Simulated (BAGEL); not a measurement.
# C2H4B2O (SMILES BOBC#C): HF/STO-3G (density fitting with qzvpp-jkfit)

What is the energy change on altering one bond length of C2H4B2O at HF/STO-3G (density fitting with qzvpp-jkfit)? 

The calculation is run with BAGEL 1.2.2.

4 further runs of the same task are left out: 3 that didn't finish, 1 set aside as unsound or not needed.

## Step 1: The molecule

C2H4B2O has 9 atoms, charge 0, and is taken as a singlet. SMILES: `BOBC#C`. The shape is that of a GFN2-xTB optimisation. This is one conformer, not always the lowest.

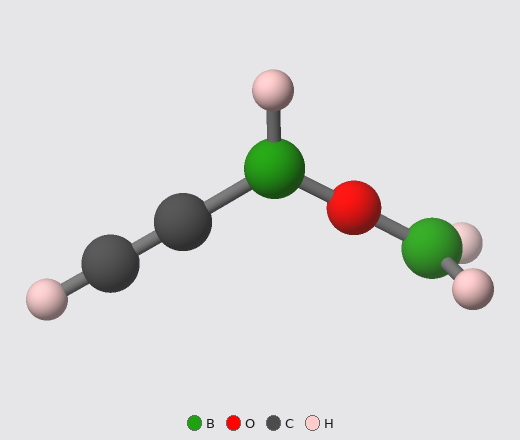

Viewed from a chosen angle; boron green, oxygen red, carbon dark grey, hydrogen pink.

## Step 2: The energy at HF/STO-3G (density fitting with qzvpp-jkfit)

Input file calc.json:

```json
{ "bagel": [

{
  "title": "molecule",
  "basis": "sto-3g",
  "df_basis": "qzvpp-jkfit",
  "angstrom": true,
  "geometry": [
    { "atom": "B", "xyz": [       1.194710,       0.303690,      -1.678020 ] },
    { "atom": "O", "xyz": [       0.798300,      -0.098050,      -0.514210 ] },
    { "atom": "B", "xyz": [       0.380740,      -0.488800,       0.655740 ] },
    { "atom": "C", "xyz": [      -1.019350,      -0.119200,       1.148500 ] },
    { "atom": "C", "xyz": [      -2.118810,       0.164750,       1.545460 ] },
    { "atom": "H", "xyz": [       1.752170,       1.339870,      -1.777810 ] },
    { "atom": "H", "xyz": [       1.003000,      -0.375450,      -2.624850 ] },
    { "atom": "H", "xyz": [       1.088270,      -1.136960,       1.346530 ] },
    { "atom": "H", "xyz": [      -3.079030,       0.410130,       1.898670 ] }
  ]
},

{
  "title": "hf"
},

{
  "title": "print",
  "file": "orbitals.molden",
  "orbitals": true
}

]}
```

Launch:

```bash
$ BAGEL_NUM_THREADS=1 BAGEL calc.json > calc.out
```

What it wrote:

```text
* using 1 threads per process

  ===============================================================
  ===============================================================

  *** Geometry ***

  { "atom" : "B", "xyz" : [      2.257675,      0.573891,     -3.170998 ] },
  { "atom" : "O", "xyz" : [      1.508568,     -0.185288,     -0.971716 ] },
  { "atom" : "B", "xyz" : [      0.719494,     -0.923698,      1.239169 ] },
  { "atom" : "C", "xyz" : [     -1.926292,     -0.225255,      2.170350 ] },
  { "atom" : "C", "xyz" : [     -4.003971,      0.311332,      2.920496 ] },
  { "atom" : "H", "xyz" : [      3.311121,      2.531987,     -3.359574 ] },
  { "atom" : "H", "xyz" : [      1.895395,     -0.709498,     -4.960248 ] },
  { "atom" : "H", "xyz" : [      2.056532,     -2.148543,      2.544573 ] },
  { "atom" : "H", "xyz" : [     -5.818523,      0.775033,      3.587966 ] },

  Number of auxiliary basis functions:      449

  Since a DF basis is specified, we compute 2- and 3-index integrals:
    o Being stored without compression. Storage requirement is 0.003 GB

  Number of basis functions:       29
  Number of electrons      :       34

    * METHOD: MOLECULE                             0.12

  *** RHF ***

  === Nuclear Repulsion ===
   122.2821005030

      * DIIS with orbital gradients will be used.

  === RHF iteration (sto-3g) ===
      0       -199.67864739          0.01299803           0.01
      1       -199.73519459          0.00388156           0.01
      2       -199.73945237          0.00143926           0.01
      3       -199.74002068          0.00038123           0.01
      4       -199.74005197          0.00016229           0.01
      5       -199.74006007          0.00006321           0.01
      6       -199.74006323          0.00002475           0.01
      7       -199.74006375          0.00000965           0.01
      8       -199.74006384          0.00000161           0.01
      9       -199.74006384          0.00000047           0.01
     10       -199.74006384          0.00000027           0.01
     11       -199.74006384          0.00000009           0.01
     12       -199.74006384          0.00000003           0.01
     13       -199.74006384          0.00000001           0.01
     14       -199.74006384          0.00000001           0.01
    * SCF iteration converged.

    * Permanent dipole moment:
           (    0.122795,    -0.030660,    -0.047490) a.u.

    * METHOD: HF                                   0.22

    * METHOD: PRINT                                0.00

  ===============================================================
```

It took 0.5 s on 1 thread of Arm Neoverse V2, shared host; peak memory 0.081 GiB.

## Step 3: The distorted shape at the same level

Input file hf.json:

```json
{ "bagel" : [

{
  "title" : "molecule",
  "basis" : "sto-3g",
  "df_basis" : "qzvpp-jkfit",
  "angstrom" : true,
  "geometry" : [
    { "atom" : "B", "xyz" : [    1.313641,    0.424220,   -2.027187 ] },
    { "atom" : "O", "xyz" : [    0.798300,   -0.098050,   -0.514210 ] },
    { "atom" : "B", "xyz" : [    0.380740,   -0.488800,    0.655740 ] },
    { "atom" : "C", "xyz" : [   -1.019350,   -0.119200,    1.148500 ] },
    { "atom" : "C", "xyz" : [   -2.118810,    0.164750,    1.545460 ] },
    { "atom" : "H", "xyz" : [    1.871101,    1.460400,   -2.126977 ] },
    { "atom" : "H", "xyz" : [    1.121931,   -0.254920,   -2.974017 ] },
    { "atom" : "H", "xyz" : [    1.088270,   -1.136960,    1.346530 ] },
    { "atom" : "H", "xyz" : [   -3.079030,    0.410130,    1.898670 ] }
  ]
},
{ "title" : "hf" },
{ "title" : "print", "file" : "orbitals.molden", "orbitals" : true }

]}
```

Launch:

```bash
$ BAGEL_NUM_THREADS=1 BAGEL hf.json > hf.out
```

What it wrote:

```text
* using 1 threads per process

  ===============================================================
  ===============================================================

  *** Geometry ***

  { "atom" : "B", "xyz" : [      2.482422,      0.801660,     -3.830828 ] },
  { "atom" : "O", "xyz" : [      1.508568,     -0.185288,     -0.971716 ] },
  { "atom" : "B", "xyz" : [      0.719494,     -0.923698,      1.239169 ] },
  { "atom" : "C", "xyz" : [     -1.926292,     -0.225255,      2.170350 ] },
  { "atom" : "C", "xyz" : [     -4.003971,      0.311332,      2.920496 ] },
  { "atom" : "H", "xyz" : [      3.535868,      2.759756,     -4.019404 ] },
  { "atom" : "H", "xyz" : [      2.120142,     -0.481729,     -5.620078 ] },
  { "atom" : "H", "xyz" : [      2.056532,     -2.148543,      2.544573 ] },
  { "atom" : "H", "xyz" : [     -5.818523,      0.775033,      3.587966 ] },

  Number of auxiliary basis functions:      449

  Since a DF basis is specified, we compute 2- and 3-index integrals:
    o Being stored without compression. Storage requirement is 0.003 GB

  Number of basis functions:       29
  Number of electrons      :       34

    * METHOD: MOLECULE                             0.12

  *** RHF ***

  === Nuclear Repulsion ===
   116.1748381142

      * DIIS with orbital gradients will be used.

  === RHF iteration (sto-3g) ===
      0       -199.54470748          0.01903075           0.01
      1       -199.62964948          0.00980763           0.01
      2       -199.64868435          0.00204688           0.01
      3       -199.65002182          0.00055386           0.01
      4       -199.65008738          0.00022806           0.01
      5       -199.65010544          0.00008249           0.01
      6       -199.65011043          0.00001815           0.01
      7       -199.65011065          0.00000899           0.01
      8       -199.65011071          0.00000435           0.01
      9       -199.65011072          0.00000212           0.01
     10       -199.65011072          0.00000068           0.01
     11       -199.65011072          0.00000034           0.01
     12       -199.65011072          0.00000008           0.01
     13       -199.65011072          0.00000003           0.01
     14       -199.65011072          0.00000002           0.01
     15       -199.65011072          0.00000001           0.01
    * SCF iteration converged.

    * Permanent dipole moment:
           (   -0.320967,    -0.317346,     0.927472) a.u.

    * METHOD: HF                                   0.23

    * METHOD: PRINT                                0.00

  ===============================================================
```

It took 0.52 s on 1 thread of Arm Neoverse V2, shared host; peak memory 0.081 GiB.

## Step 4: Outcome

At HF/STO-3G (density fitting with qzvpp-jkfit):

```
                                                         quantity          value
                                        first shape: total energy  -199.74006 Eh
                                       first shape: dipole moment         0.34 D
                                         first shape: HOMO energy       -9.19 eV
                                         first shape: LUMO energy        6.38 eV
                                       first shape: HOMO–LUMO gap       15.57 eV
                                    distorted shape: total energy  -199.65011 Eh
                                   distorted shape: dipole moment         2.62 D
                                     distorted shape: HOMO energy       -8.50 eV
                                     distorted shape: LUMO energy        5.43 eV
                                   distorted shape: HOMO–LUMO gap       13.93 eV
energy change with the B1–O2 bond stretched from 1.293 to 1.681 Å       2.448 eV
```

**Reading.** With the B1–O2 bond stretched from 1.293 to 1.681 Å the energy rises by 2.45 eV (236 kJ/mol). The first shape isn't relaxed at this level, so the change isn't measured from a minimum. The minimal basis adds a large error of its own.
